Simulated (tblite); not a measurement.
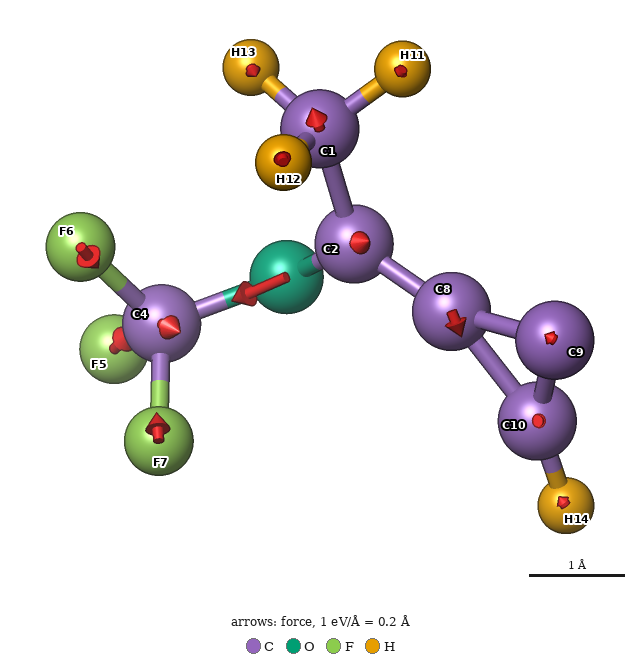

Starting geometry of C6H4F3O (multiplicity 2) with the computed forces as red arrows. A ball-and-stick model, seen at a tilt.

Method: tblite 0.8.0, GFN2-xTB geometry optimisation, gas phase. 

Is this structure relaxed? If not, where do the atoms go?

Answer. It isn't relaxed: the largest force vector, on the O atom, is 3.85 eV/Å. The final displacements follow the starting forces only in part (cosine between the two patterns 0.33). Over 207 geometry steps the energy falls by 21.3 kcal/mol. The atom that moves furthest after the best rigid fit is an F atom (2.45 Å). By element the largest moves are F 2.45 Å, H 1.14 Å, O 1.03 Å, C 0.63 Å. Near-neighbour distances that change, for instance: C–O 1.404 → 1.317 Å, C–F 1.409 → 1.346 Å, C–C 1.468 → 1.409 Å, C–O 1.365 → 1.417 Å. Among the angles between lasting bonds that change: C–C–C 115.8° → 124.9°, C–C–O 120.3° → 111.5°, C–C–H 148.3° → 141.4°. Groups turn about C–O by about 110°, C–C by about 50°, C–C by about 25°.

Timing: the GFN2-xTB geometry optimisation behind this (14 atoms in its input) took 1.1 s of wall time on one thread of Arm Neoverse V2, with a peak memory of 0.18 GiB. The host was shared with other jobs, which can slow a run.
